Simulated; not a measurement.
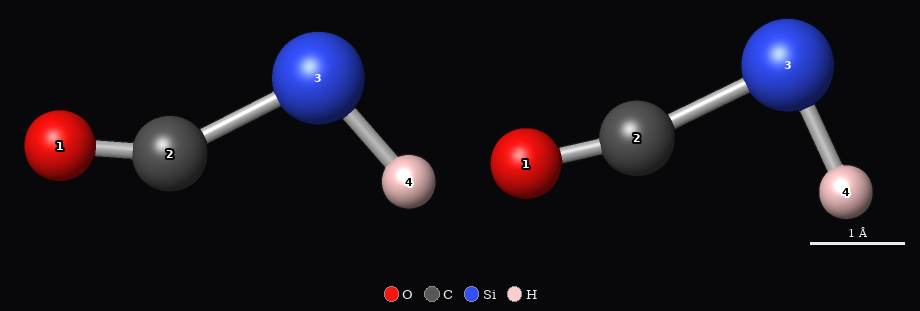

Two geometries of CHOSi (multiplicity 2), drawn at one scale. One is the start of a relaxation, the other its converged end. A ball-and-stick model, seen face on.

Method: UKS B3LYP-D4/STO-3G. Settings: collinear spin; force threshold 0.02 eV/Å; at most 50 steps.

Which of the two is the end point?

The right one is the relaxed one. The run was meant to prepare an end point of a later path (hydrogen shift) calculation, from a guessed geometry; whether the relaxed structure still is that end point isn't judged here. After 8 geometry steps the energy has fallen by 6.10 kcal/mol. The largest force component goes from 4.5 to 0.0012 eV/Å. The largest move after the best rigid fit is that of H4, 0.27 Å. By element the largest moves are H 0.27 Å, O 0.20 Å, C 0.18 Å, Si 0.17 Å. Near-neighbour distances that change, for instance: O1–C2 1.179 → 1.217 Å, Si3–H4 1.465 → 1.487 Å, C2–Si3 1.782 → 1.791 Å. Among the angles between lasting bonds that change: O1–C2–Si3 148.9° → 166.9°, C2–Si3–H4 104.2° → 88.8°.

Limits of the set-up: STO-3G is a minimal basis, so the numbers are rough.

Cost: the B3LYP-D4/STO-3G relaxation behind this (4 atoms in its input) took 10 s of wall time on one thread of Arm Neoverse V1, with a peak memory of 0.1 GiB. Launch command: `dft run input.yaml --threads 1 --pin off --max-ram 2048MiB --backend cpu --events-out ev --progress --plain --runs-dir out`. The host was shared, and the program was a development build.
